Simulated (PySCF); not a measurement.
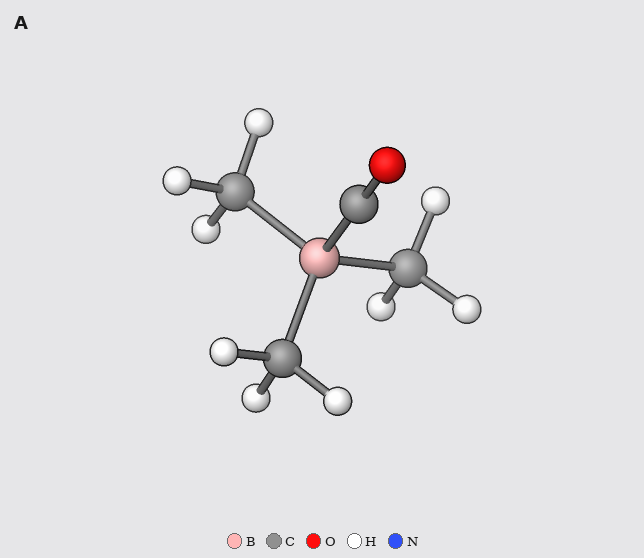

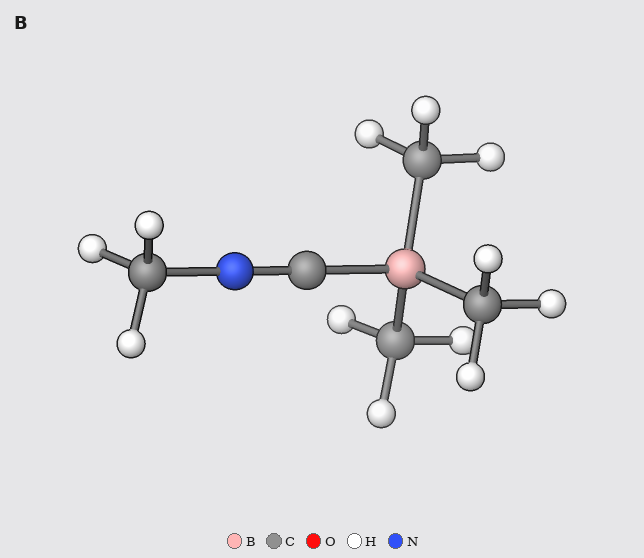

Two related species, optimised with PBE0-D3(BJ)/def2-SVP; properties computed with PySCF 2.14.0. Both: charge 0, singlet.

**What are A and B?**

A is B(CO)Me3, B is B(CNMe)Me3.

Compare them. With ωB97X-D/def2-SVPD: dipole moment (D), HOMO–LUMO gap (eV), HOMO energy (Kohn–Sham orbital) (eV), lowest vertical singlet excitation (eV), mean static polarisability (bohr³). With PBE0/pcSseg-1: shielding of B (ppm), Hirshfeld charge of B (e), IAO charge of B (e). With PBE0-D3(BJ)/def2-SVP: mean B–C length (Å).

```csv
quantity,A,B
dipole moment (D),1.16,6.55
HOMO–LUMO gap (eV),10.56,10.66
HOMO energy (Kohn–Sham orbital) (eV),−10.20,−9.20
lowest vertical singlet excitation (eV),5.63,6.02
mean static polarisability (bohr³),70.2,90.3
shielding of B (ppm),138.7,134.4
Hirshfeld charge of B (e),0.04,0.03
IAO charge of B (e),−0.03,−0.01
mean B–C length (Å),1.618,1.624
```

Each is one conformer, and no frequency run is at hand to confirm it as a minimum.

Wall times with 15 to 19 atoms in the input: PBE0/pcSseg-1 NMR shielding (2 runs), 18 to 32 s each; PBE0-D3(BJ)/def2-SVP geometry optimisation (2 runs), 58 to 90 s each; TDDFT wB97X-D/def2-SVPD (2 runs), 33 s to 3.5 min each. They ran on one thread of Arm Neoverse V1. Each time covers all that its run computed. The hosts were shared, so the times are rough.
